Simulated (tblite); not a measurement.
## Geometry relaxation of C$_{2}$H$_{10}$N$_{2}$Si (charge +1) (part 1 of 2)

System: C$_{2}$H$_{10}$N$_{2}$Si, charge +1, multiplicity 2, SMILES CN[SiH2][NH+]C.
Method: GFN2-xTB geometry optimisation, gas phase (tblite 0.8.0).

It belongs to a series of runs on one base structure; here: electron removed.

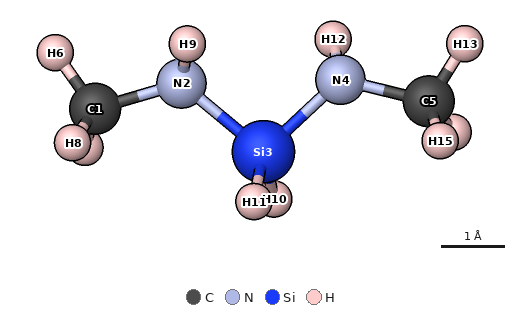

The starting structure (ball-and-stick view, seen at a tilt; atoms are numbered from 1 in the order of the input).

Results in brief:

| quantity | value |
| --- | --- |
| outcome | converged |
| total energy | −449.7111 eV |
| hardware | 1 CPU thread, shared host |
| wall time | 0.72 s |
| peak memory | 0.18 GiB |

Input file:
```
{"job": {"kind": "relax", "xc": "GFN2-xTB", "basis": "xTB"}, "charge": 1, "multiplicity": 2}
C     -2.666500     0.161500    -0.184700
N     -1.256200     0.384200    -0.382500
Si    -0.024500    -0.485400     0.421400
N      1.297500     0.330500    -0.245100
C      2.683700    -0.006100     0.052800
H     -3.243300     0.824800    -0.853300
H     -2.960900    -0.861700    -0.430900
H     -2.978000     0.387700     0.848500
H     -1.038700     1.360200    -0.217500
H     -0.040200    -1.890600    -0.011600
H     -0.114800    -0.249500     1.868700
H      1.154300     0.319700    -1.242300
H      3.336700     0.702700    -0.463500
H      2.943900    -1.014100    -0.299700
H      2.902700     0.080100     1.117800
```

The first line tells a small driver script what to run in tblite; the rest is the geometry in Å.

Launch command:
```bash
OMP_NUM_THREADS=1 python <driver script> task.json out
```

What the program printed:
```
step      E/eV     max force
  0    -449.15249    2.410
  1    -449.29536    0.680
  2    -449.34262    0.719
  3    -449.43345    0.600
  4    -449.46753    0.524
  5    -449.49769    0.400
  6    -449.51844    0.352
  7    -449.54554    0.402
  8    -449.57130    0.418
  9    -449.58806    0.339
 10    -449.59641    0.205
 11    -449.60122    0.189
 12    -449.60603    0.201
 13    -449.61003    0.163
 14    -449.61230    0.127
 15    -449.61357    0.093
 16    -449.61491    0.114
 17    -449.61669    0.132
 18    -449.61903    0.116
 19    -449.62175    0.107
 20    -449.62352    0.098
 21    -449.62441    0.086
 22    -449.62532    0.063
 23    -449.62622    0.075
 24    -449.62702    0.068
 25    -449.62759    0.060
 26    -449.62803    0.054
 27    -449.62851    0.060
 28    -449.62915    0.077
 29    -449.62999    0.078
 30    -449.63110    0.078
 31    -449.63259    0.110
 32    -449.63457    0.128
 33    -449.63684    0.138
 34    -449.63879    0.096
 35    -449.64006    0.084
 36    -449.64158    0.081
 37    -449.64314    0.077
 38    -449.64421    0.090
 39    -449.64481    0.083
 40    -449.64562    0.091
 41    -449.64676    0.111
 42    -449.64867    0.125
 43    -449.65170    0.159
 44    -449.65408    0.152
 45    -449.65774    0.141
 46    -449.66267    0.170
 47    -449.66577    0.341
 48    -449.66961    0.272
 49    -449.67441    0.135
 50    -449.67611    0.121
 51    -449.67776    0.122
 52    -449.67910    0.126
 53    -449.68046    0.094
 54    -449.68136    0.075
 55    -449.68212    0.057
 56    -449.68280    0.070
 57    -449.68429    0.080
 58    -449.68566    0.082
 59    -449.68715    0.070
 60    -449.68810    0.055
 61    -449.68876    0.055
 62    -449.68922    0.110
 63    -449.68985    0.113
 64    -449.69104    0.072
 65    -449.69242    0.060
 66    -449.69437    0.051
 67    -449.69552    0.103
 68    -449.69634    0.048
 69    -449.69698    0.125
 70    -449.69741    0.078
 71    -449.69797    0.055
 72    -449.69886    0.076
 73    -449.69978    0.112
 74    -449.70043    0.086
 75    -449.70110    0.040
 76    -449.70135    0.027
 77    -449.70147    0.021
 78    -449.70153    0.019
 79    -449.70162    0.018
 80    -449.70176    0.026
 81    -449.70189    0.028
 82    -449.70199    0.020
 83    -449.70205    0.015
 84    -449.70209    0.013
 85    -449.70212    0.014
 86    -449.70216    0.013
 87    -449.70220    0.016
 88    -449.70225    0.021
 89    -449.70232    0.024
 90    -449.70243    0.025
 91    -449.70254    0.022
 92    -449.70263    0.022
 93    -449.70273    0.025
 94    -449.70287    0.036
 95    -449.70311    0.051
 96    -449.70352    0.057
 97    -449.70414    0.067
 98    -449.70496    0.081
 99    -449.70605    0.079
100    -449.70727    0.076
101    -449.70697    0.177
102    -449.70810    0.127
103    -449.70862    0.081
104    -449.70936    0.063
105    -449.71005    0.037
106    -449.71034    0.048
107    -449.71054    0.033
108    -449.71068    0.019
109    -449.71073    0.015
110    -449.71081    0.021
111    -449.71088    0.026
112    -449.71096    0.019
113    -449.71104    0.013
114    -449.71108    0.010
115    -449.71110    0.009
```

Trajectory as extended XYZ (Å, eV, eV/Å), 32 of the 116 frames kept, from step=0 to step=115:
```
15
Properties=species:S:1:pos:R:3:forces:R:3 step=0 energy=-449.15249
C    -2.6665    0.1615   -0.1847    0.0480   0.1890  -0.6370
N    -1.2562    0.3842   -0.3825   -1.6470   0.4560   0.4240
Si   -0.0245   -0.4854    0.4214   -0.5320  -1.8050   1.5050
N     1.2975    0.3305   -0.2451    2.3320  -0.3450  -0.2390
C     2.6837   -0.0061    0.0528   -0.4730   0.6650  -0.1380
H    -3.2433    0.8248   -0.8533    0.1980  -0.0390   0.2880
H    -2.9609   -0.8617   -0.4309    0.3290   0.0370   0.1940
H    -2.9780    0.3877    0.8485    0.0550  -0.0410  -0.2450
H    -1.0387    1.3602   -0.2175   -0.2630   0.4350  -0.4950
H    -0.0402   -1.8906   -0.0116   -0.1460   0.0920   0.0930
H    -0.1148   -0.2495    1.8687    0.1650  -0.0760  -0.0760
H     1.1543    0.3197   -1.2423    0.3130   0.5200  -0.5680
H     3.3367    0.7027   -0.4635   -0.0050  -0.0850  -0.1340
H     2.9439   -1.0141   -0.2997   -0.0540   0.1760   0.0840
H     2.9027    0.0801    1.1178   -0.3200  -0.1810  -0.0540
15
Properties=species:S:1:pos:R:3:forces:R:3 step=4 energy=-449.46753
C    -2.6908    0.1704   -0.2076    0.2870   0.0140   0.1960
N    -1.2925    0.4069   -0.2984    0.2330   0.0980   0.0790
Si   -0.0433   -0.5538    0.4789    0.1330   0.3920  -0.3210
N     1.3370    0.2470   -0.2720   -0.2930  -0.0780  -0.1420
C     2.7025    0.0214    0.0457   -0.2310  -0.1920  -0.0520
H    -3.2489    0.8446   -0.8489   -0.0710   0.0260  -0.1690
H    -2.9231   -0.8690   -0.4142    0.0160  -0.0730  -0.0800
H    -2.9898    0.3807    0.8195   -0.4110   0.0030   0.2320
H    -1.0811    1.4026   -0.2874   -0.0910  -0.0690  -0.2330
H    -0.0660   -1.9197   -0.0090   -0.2030  -0.1980   0.0620
H    -0.0889   -0.2577    1.8993    0.1800  -0.1120   0.1860
H     1.2076    0.3897   -1.2726    0.0880   0.2030   0.1440
H     3.3570    0.7076   -0.4882    0.0090   0.0970   0.0470
H     2.9537   -0.9890   -0.2860    0.3700  -0.1900  -0.0030
H     2.8624    0.0621    1.1191   -0.0150   0.0790   0.0550
15
Properties=species:S:1:pos:R:3:forces:R:3 step=7 energy=-449.54554
C    -2.6845    0.1777   -0.1922   -0.2290   0.0130   0.0710
N    -1.2878    0.4323   -0.2446   -0.2520   0.0720  -0.1180
Si   -0.0376   -0.5486    0.4750   -0.0710  -0.1710   0.1350
N     1.3293    0.1942   -0.3048    0.3640   0.1660  -0.0440
C     2.6967    0.0082    0.0364    0.1650  -0.1070   0.0160
H    -3.2499    0.8468   -0.8607    0.2440  -0.2780   0.1330
H    -2.8962   -0.8725   -0.4144    0.0500   0.1820   0.0140
H    -3.0532    0.3749    0.8270   -0.1370  -0.0520  -0.0740
H    -1.1120    1.4222   -0.3600    0.1500   0.0290  -0.0800
H    -0.1115   -1.9511    0.0071   -0.1510   0.2950   0.1960
H    -0.0462   -0.2823    1.9303    0.1610  -0.1630  -0.2940
H     1.2439    0.4597   -1.2763   -0.1650   0.1060  -0.0810
H     3.3571    0.7159   -0.4868   -0.2750  -0.1120   0.2150
H     3.0119   -0.9971   -0.2767    0.1680  -0.0150   0.0440
H     2.8355    0.0637    1.1187   -0.0220   0.0340  -0.1330
15
Properties=species:S:1:pos:R:3:forces:R:3 step=11 energy=-449.60122
C    -2.6957    0.1819   -0.1673    0.0330  -0.0250  -0.0590
N    -1.3024    0.4560   -0.2180    0.0340  -0.0030   0.0750
Si   -0.0374   -0.5390    0.4663    0.0130   0.1470  -0.1180
N     1.3463    0.1737   -0.3317   -0.0750  -0.0750  -0.0020
C     2.7061   -0.0193    0.0318   -0.0180   0.0680   0.0100
H    -3.2305    0.8210   -0.8631   -0.1180   0.0800  -0.0890
H    -2.8755   -0.8615   -0.4118   -0.0260  -0.1210   0.0690
H    -3.1194    0.3642    0.8295    0.0340  -0.0030   0.0080
H    -1.1110    1.4305   -0.4205    0.0520  -0.0610   0.0120
H    -0.1688   -1.9346    0.0453   -0.1090   0.0420   0.0140
H     0.0108   -0.3228    1.9135    0.1130  -0.0200  -0.0410
H     1.2449    0.5207   -1.2792   -0.0390  -0.0230   0.0700
H     3.3329    0.7170   -0.4624    0.1360   0.0830  -0.0510
H     3.0781   -1.0100   -0.2643   -0.0360   0.0100   0.0180
H     2.8171    0.0663    1.1100    0.0050  -0.1000   0.0840
15
Properties=species:S:1:pos:R:3:forces:R:3 step=15 energy=-449.61357
C    -2.7030    0.1804   -0.1714   -0.0090   0.0060   0.0010
N    -1.3103    0.4669   -0.1963   -0.0140  -0.0210  -0.0410
Si   -0.0375   -0.5243    0.4543    0.0060  -0.0620   0.0500
N     1.3516    0.1542   -0.3436    0.0380   0.0330   0.0220
C     2.7130   -0.0152    0.0326    0.0030  -0.0020   0.0050
H    -3.2403    0.8191   -0.8738   -0.0110  -0.0810   0.0070
H    -2.8708   -0.8733   -0.3972   -0.0150   0.0370   0.0040
H    -3.1326    0.3599    0.8246    0.0140   0.0260  -0.0220
H    -1.1036    1.4264   -0.4410   -0.0310   0.0330   0.0080
H    -0.2107   -1.9206    0.0597   -0.0780  -0.0120  -0.0490
H     0.0534   -0.3389    1.9006    0.0780   0.0400   0.0300
H     1.2405    0.5397   -1.2721    0.0250  -0.0050  -0.0340
H     3.3445    0.7269   -0.4584   -0.0050  -0.0250   0.0770
H     3.0914   -1.0063   -0.2565   -0.0170   0.0310  -0.0320
H     2.8100    0.0490    1.1167    0.0180   0.0030  -0.0260
15
Properties=species:S:1:pos:R:3:forces:R:3 step=19 energy=-449.62175
C    -2.7052    0.1782   -0.1739    0.0140  -0.0280   0.0130
N    -1.3122    0.4670   -0.2011    0.0140  -0.0820  -0.0100
Si   -0.0344   -0.5258    0.4559   -0.0530  -0.0050   0.0090
N     1.3565    0.1580   -0.3441   -0.0620   0.0150   0.0860
C     2.7150   -0.0131    0.0369    0.0010  -0.0200   0.0140
H    -3.2565    0.7926   -0.8847    0.0440   0.0310  -0.0250
H    -2.8767   -0.8755   -0.3849    0.0290  -0.0690   0.0130
H    -3.1340    0.3696    0.8181   -0.0070   0.0480   0.0400
H    -1.1093    1.4273   -0.4445   -0.0250   0.0430   0.0120
H    -0.2698   -1.9145    0.0483   -0.0020   0.0800   0.0020
H     0.1132   -0.3322    1.9019    0.0150   0.0100  -0.0820
H     1.2457    0.5425   -1.2723    0.0360   0.0000  -0.0630
H     3.3571    0.7308   -0.4301   -0.0030   0.0690  -0.0360
H     3.0920   -0.9968   -0.2662    0.0300  -0.0760  -0.0560
H     2.8142    0.0359    1.1188   -0.0320  -0.0160   0.0810
15
Properties=species:S:1:pos:R:3:forces:R:3 step=22 energy=-449.62532
C    -2.7050    0.1730   -0.1748   -0.0090  -0.0150   0.0020
N    -1.3121    0.4586   -0.2145   -0.0220   0.0370  -0.0170
Si   -0.0372   -0.5251    0.4559    0.0190   0.0310  -0.0290
N     1.3547    0.1712   -0.3339    0.0350   0.0130  -0.0250
C     2.7151   -0.0134    0.0415   -0.0090   0.0000   0.0060
H    -3.2575    0.7835   -0.8902    0.0520   0.0130   0.0020
H    -2.8800   -0.8828   -0.3781    0.0360  -0.0270   0.0440
H    -3.1273    0.3799    0.8188    0.0020   0.0200  -0.0160
H    -1.1109    1.4268   -0.4334   -0.0440  -0.0050   0.0110
H    -0.2890   -1.9021    0.0407    0.0000  -0.0310  -0.0100
H     0.1341   -0.3246    1.8923   -0.0020   0.0060   0.0270
H     1.2470    0.5320   -1.2747    0.0470  -0.0230   0.0270
H     3.3596    0.7367   -0.4205   -0.0580  -0.0140  -0.0020
H     3.0875   -0.9981   -0.2773   -0.0060   0.0420  -0.0050
H     2.8166    0.0283    1.1262   -0.0400  -0.0460  -0.0150
15
Properties=species:S:1:pos:R:3:forces:R:3 step=26 energy=-449.62803
C    -2.7050    0.1675   -0.1736    0.0300   0.0140   0.0020
N    -1.3145    0.4599   -0.2187    0.0290   0.0040   0.0230
Si   -0.0370   -0.5214    0.4525    0.0020  -0.0050   0.0010
N     1.3570    0.1750   -0.3333   -0.0260  -0.0170  -0.0170
C     2.7135   -0.0150    0.0454   -0.0150   0.0000  -0.0020
H    -3.2483    0.7779   -0.8955   -0.0220  -0.0450  -0.0200
H    -2.8716   -0.8929   -0.3626   -0.0040   0.0220   0.0320
H    -3.1290    0.3910    0.8157   -0.0050  -0.0010  -0.0100
H    -1.1256    1.4310   -0.4318    0.0010   0.0220   0.0120
H    -0.3070   -1.8983    0.0361    0.0270   0.0280   0.0130
H     0.1529   -0.3207    1.8897   -0.0280  -0.0060  -0.0300
H     1.2623    0.5289   -1.2762   -0.0110  -0.0030  -0.0360
H     3.3510    0.7413   -0.4132    0.0140   0.0170   0.0340
H     3.0900   -0.9925   -0.2866    0.0050   0.0000  -0.0080
H     2.8067    0.0123    1.1302    0.0030  -0.0290   0.0050
15
Properties=species:S:1:pos:R:3:forces:R:3 step=30 energy=-449.63110
C    -2.6968    0.1655   -0.1712   -0.0670  -0.0200   0.0120
N    -1.3108    0.4685   -0.2168   -0.0520   0.0460  -0.0050
Si   -0.0344   -0.5150    0.4459   -0.0230   0.0260  -0.0110
N     1.3561    0.1748   -0.3434    0.0340   0.0070  -0.0260
C     2.7069   -0.0173    0.0496    0.0460  -0.0160  -0.0080
H    -3.2451    0.7482   -0.9116   -0.0150  -0.0100  -0.0340
H    -2.8613   -0.8982   -0.3270    0.0310  -0.0620  -0.0170
H    -3.1328    0.4069    0.8068   -0.0040   0.0630   0.0460
H    -1.1409    1.4442   -0.4234    0.0620   0.0200   0.0150
H    -0.3227   -1.8846    0.0351    0.0210  -0.0640  -0.0180
H     0.1693   -0.3185    1.8770   -0.0220   0.0090   0.0590
H     1.2750    0.5218   -1.2906   -0.0320  -0.0110  -0.0130
H     3.3443    0.7530   -0.3843    0.0380   0.0330   0.0380
H     3.0945   -0.9823   -0.3027    0.0170  -0.0330  -0.0480
H     2.7942   -0.0231    1.1348   -0.0340   0.0120   0.0090
15
Properties=species:S:1:pos:R:3:forces:R:3 step=33 energy=-449.63684
C    -2.6921    0.1616   -0.1643   -0.0940  -0.0050  -0.0020
N    -1.3107    0.4915   -0.2116   -0.1070  -0.0300   0.0020
Si   -0.0345   -0.5012    0.4336    0.0020   0.0130  -0.0200
N     1.3571    0.1729   -0.3666    0.0980  -0.0250   0.0540
C     2.7021   -0.0247    0.0525    0.0510   0.0030  -0.0260
H    -3.2427    0.6962   -0.9432    0.0110  -0.0320   0.0660
H    -2.8370   -0.9132   -0.2717    0.0600   0.0350  -0.0090
H    -3.1384    0.4447    0.8008   -0.0080   0.0610  -0.0620
H    -1.1524    1.4736   -0.4011    0.0310  -0.0260   0.0110
H    -0.3203   -1.8761    0.0319    0.0110  -0.0220  -0.0260
H     0.1676   -0.3130    1.8672   -0.0080   0.0230   0.0400
H     1.2871    0.5041   -1.3221   -0.0020  -0.0240   0.0590
H     3.3399    0.7778   -0.3298   -0.0080  -0.0870   0.0560
H     3.1038   -0.9724   -0.3387    0.0190   0.0910  -0.0200
H     2.7664   -0.0780    1.1412   -0.0570   0.0250  -0.1230
15
Properties=species:S:1:pos:R:3:forces:R:3 step=37 energy=-449.64314
C    -2.6962    0.1571   -0.1560    0.0310   0.0130   0.0000
N    -1.3205    0.5086   -0.2045    0.0580  -0.0240   0.0200
Si   -0.0345   -0.4861    0.4204   -0.0110  -0.0170   0.0330
N     1.3657    0.1663   -0.3821   -0.0620  -0.0090  -0.0010
C     2.7022   -0.0331    0.0519    0.0050  -0.0050   0.0090
H    -3.2455    0.6353   -0.9694   -0.0230   0.0050   0.0050
H    -2.8036   -0.9241   -0.2118   -0.0460   0.0220   0.0250
H    -3.1530    0.4977    0.7829   -0.0660   0.0090  -0.0300
H    -1.1651    1.4950   -0.3775   -0.0210  -0.0500  -0.0020
H    -0.3253   -1.8647    0.0221    0.0220   0.0390  -0.0180
H     0.1740   -0.3016    1.8582   -0.0210   0.0200  -0.0420
H     1.3035    0.4825   -1.3420   -0.0020   0.0070   0.0140
H     3.3409    0.7936   -0.2628    0.0270   0.0180  -0.0290
H     3.1243   -0.9473   -0.3843    0.0720   0.0010  -0.0280
H     2.7287   -0.1352    1.1330    0.0370  -0.0300   0.0430
15
Properties=species:S:1:pos:R:3:forces:R:3 step=41 energy=-449.64676
C    -2.6958    0.1579   -0.1482   -0.1010  -0.0290   0.0130
N    -1.3230    0.5198   -0.1863   -0.0970   0.0130  -0.0010
Si   -0.0342   -0.4771    0.4144    0.0350   0.0050  -0.0350
N     1.3691    0.1503   -0.3979    0.1070  -0.0180   0.0130
C     2.7044   -0.0420    0.0526    0.0540  -0.0100   0.0060
H    -3.2486    0.5847   -0.9895    0.0740   0.0050  -0.0300
H    -2.7885   -0.9250   -0.1525   -0.0720  -0.0040   0.0180
H    -3.1878    0.5411    0.7567    0.0190   0.0080  -0.0010
H    -1.1803    1.5044   -0.3675    0.0290   0.0280  -0.0160
H    -0.3263   -1.8494    0.0117    0.0050  -0.0460  -0.0340
H     0.1761   -0.2899    1.8457   -0.0020   0.0300   0.0690
H     1.3166    0.4748   -1.3555   -0.0110   0.0010   0.0230
H     3.3414    0.8083   -0.2128   -0.0860  -0.0120   0.0220
H     3.1642   -0.9208   -0.4240   -0.0300   0.0430   0.0290
H     2.7083   -0.1932    1.1310    0.0780  -0.0150  -0.0770
15
Properties=species:S:1:pos:R:3:forces:R:3 step=45 energy=-449.65774
C    -2.7257    0.1574   -0.1374   -0.0240   0.0440  -0.0260
N    -1.3470    0.5189   -0.1516    0.0290  -0.0130   0.0860
Si   -0.0293   -0.4711    0.4102   -0.0640   0.0020   0.0260
N     1.3927    0.1140   -0.4018   -0.0770  -0.0720   0.0160
C     2.7317   -0.0547    0.0523    0.0400   0.0190  -0.0490
H    -3.2413    0.5390   -1.0265    0.0830  -0.0930   0.0190
H    -2.8263   -0.9259   -0.0726   -0.0390   0.1340  -0.0200
H    -3.2509    0.6094    0.7177    0.0940  -0.0280  -0.0300
H    -1.1873    1.4979   -0.3596   -0.0810  -0.0560  -0.0120
H    -0.3010   -1.8428   -0.0298    0.0100   0.0500   0.0490
H     0.1537   -0.2479    1.8494    0.0020  -0.0410  -0.0970
H     1.3219    0.4655   -1.3493    0.0920   0.0020   0.0470
H     3.3328    0.8345   -0.1628   -0.0540   0.0230   0.0880
H     3.2339   -0.8757   -0.4795   -0.0730  -0.0020   0.0210
H     2.7378   -0.2745    1.1193    0.0640   0.0330  -0.1200
15
Properties=species:S:1:pos:R:3:forces:R:3 step=48 energy=-449.66961
C    -2.7531    0.1624   -0.1268    0.1660  -0.0480  -0.0030
N    -1.3718    0.5299   -0.0926   -0.0010   0.0750   0.0060
Si   -0.0267   -0.4584    0.3988   -0.1540   0.0840  -0.0130
N     1.4133    0.0548   -0.4158   -0.0500   0.0310  -0.1070
C     2.7549   -0.0660    0.0439   -0.0720  -0.0070   0.0840
H    -3.2099    0.4422   -1.0830    0.0110  -0.0150   0.1160
H    -2.8608   -0.9051    0.0383   -0.0160  -0.0450  -0.0370
H    -3.3024    0.6828    0.6673   -0.0160   0.0820  -0.0890
H    -1.2327    1.4968   -0.3630    0.0260  -0.0570   0.0250
H    -0.3202   -1.8121   -0.0550   -0.0150  -0.1030   0.0080
H     0.1788   -0.2211    1.8240    0.0110  -0.0240   0.0630
H     1.3679    0.4625   -1.3390   -0.0480   0.0280  -0.0840
H     3.2966    0.8750   -0.0574    0.0510   0.0620  -0.0450
H     3.2931   -0.8169   -0.5374    0.1000  -0.0260  -0.1920
H     2.7685   -0.3828    1.0758    0.0070  -0.0370   0.2690
15
Properties=species:S:1:pos:R:3:forces:R:3 step=52 energy=-449.67910
C    -2.7452    0.1595   -0.1185   -0.0550  -0.0090   0.0020
N    -1.3744    0.5472   -0.0775    0.0090   0.0040  -0.0260
Si   -0.0335   -0.4458    0.3896    0.0730  -0.0530   0.0090
N     1.4136    0.0438   -0.4363    0.0260   0.0190   0.0230
C     2.7516   -0.0753    0.0489    0.0080   0.0070  -0.0090
H    -3.2002    0.3964   -1.0860    0.0310  -0.0040   0.0180
H    -2.8477   -0.9031    0.0791   -0.0050  -0.0130   0.0100
H    -3.3156    0.7150    0.6366   -0.0010   0.0130  -0.0410
H    -1.2457    1.5105   -0.3548    0.0500   0.0550  -0.0020
H    -0.3235   -1.8094   -0.0554   -0.0110   0.0040   0.0260
H     0.1827   -0.2199    1.8187    0.0080  -0.0220  -0.0020
H     1.3800    0.4583   -1.3592   -0.0350  -0.0170   0.0100
H     3.2864    0.8815   -0.0158   -0.0690  -0.1050   0.0090
H     3.3136   -0.7897   -0.5709   -0.0400   0.1040   0.0530
H     2.7534   -0.4250    1.0795    0.0130   0.0180  -0.0820
```

Hardware: one thread of AMD EPYC 7B13. The machine was shared with other jobs.
